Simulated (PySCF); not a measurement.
C₅H₁₄O₂Si₂

```yaml
atoms:
  - { symbol: C, position_ang: [-0.9823, 1.6521, 1.6566] }
  - { symbol: Si, position_ang: [-0.8928, 0.3810, 0.2404] }
  - { symbol: C, position_ang: [-1.2823, -1.3702, 0.8851] }
  - { symbol: C, position_ang: [-2.0763, 0.8576, -1.1806] }
  - { symbol: C, position_ang: [0.9089, 0.3875, -0.4190] }
  - { symbol: C, position_ang: [1.2019, -0.5716, -1.5837] }
  - { symbol: O, position_ang: [2.4760, -1.1212, -1.3914] }
  - { symbol: Si, position_ang: [2.9545, -0.9821, 0.1699] }
  - { symbol: O, position_ang: [1.7288, -0.0243, 0.6682] }
  - { symbol: H, position_ang: [-0.8403, 2.6656, 1.2925] }
  - { symbol: H, position_ang: [-0.2100, 1.4570, 2.3945] }
  - { symbol: H, position_ang: [-1.9429, 1.6167, 2.1612] }
  - { symbol: H, position_ang: [-0.4818, -1.7249, 1.5275] }
  - { symbol: H, position_ang: [-1.3961, -2.0836, 0.0736] }
  - { symbol: H, position_ang: [-2.2021, -1.3851, 1.4624] }
  - { symbol: H, position_ang: [-3.1061, 0.8564, -0.8391] }
  - { symbol: H, position_ang: [-1.8614, 1.8507, -1.5635] }
  - { symbol: H, position_ang: [-2.0060, 0.1642, -2.0133] }
  - { symbol: H, position_ang: [1.2401, 1.3931, -0.7049] }
  - { symbol: H, position_ang: [1.1798, -0.0509, -2.5441] }
  - { symbol: H, position_ang: [0.4736, -1.3895, -1.6103] }
  - { symbol: H, position_ang: [2.8664, -2.2374, 0.9010] }
  - { symbol: H, position_ang: [4.2456, -0.3142, 0.1777] }
```

Geometry: GFN2-xTB.

Computed with PySCF, B3LYP/pcSseg-1, SCF density, in a benzene solvent model, non-relativistic.

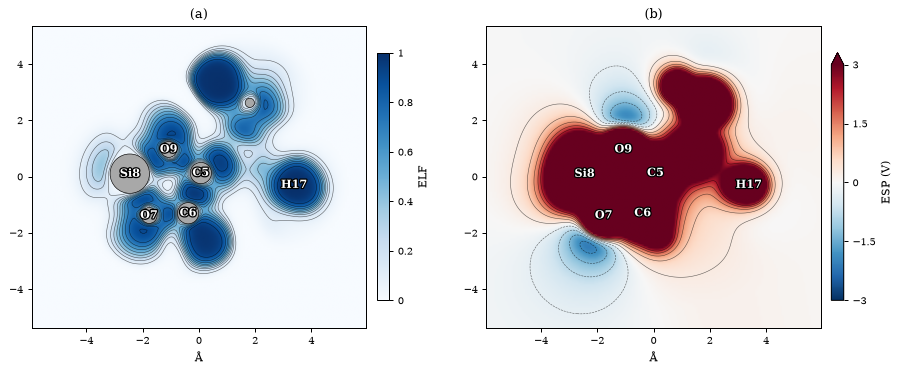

Figure 1. (a) electron localisation function; (b) molecular electrostatic potential on the plane of atoms O7, Si8 and O9. Grey discs cover the atomic cores in the ELF map.

### Interpret the plot.

The section cuts through C, O, Si and H sites. C–O (1.40 Å): the ELF peaks at about 0.90 between the atoms (a polar covalent bond). C–C (1.54 Å): the ELF peaks at about 0.95 between the atoms: localised, covalent bonding. Si–O (1.63 Å): the ELF peaks at about 0.85 between the atoms: a shared but strongly polarised pair. The ELF also peaks beside O7 and O9, away from the bonds: lone-pair regions. In this plane, outside the dense part of the molecule, the potential is most negative (−2.1 V) near O7.

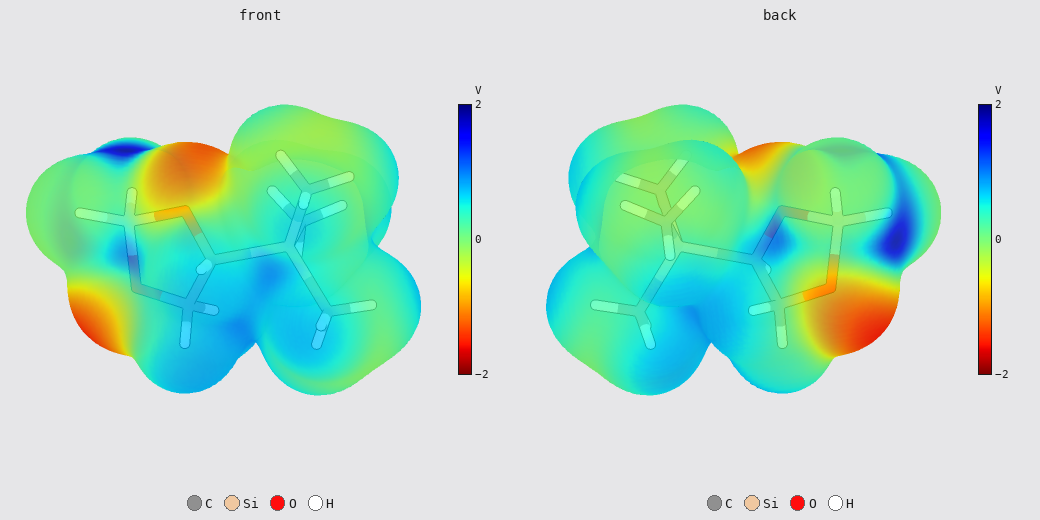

Figure 2. The electrostatic potential painted on the density surface at 0.002 e/bohr³, seen from the front and from behind; red is negative and blue positive.

### Which sites attract a positive test charge, and which a negative one?

A positive charge is drawn to the negative regions and a negative charge to the positive ones. The most negative region (about −1.5 V) lies over O7, the most positive (about +1.6 V) over Si8. O7 is a likely acceptor of a hydrogen bond.

Run time: the B3LYP/pcSseg-1 NMR shielding run behind this (23 atoms in its input) took 62 s (wall time) on one thread of Intel Xeon 6975P-C, with a peak memory of 1.3 GiB. The host was shared with other jobs.
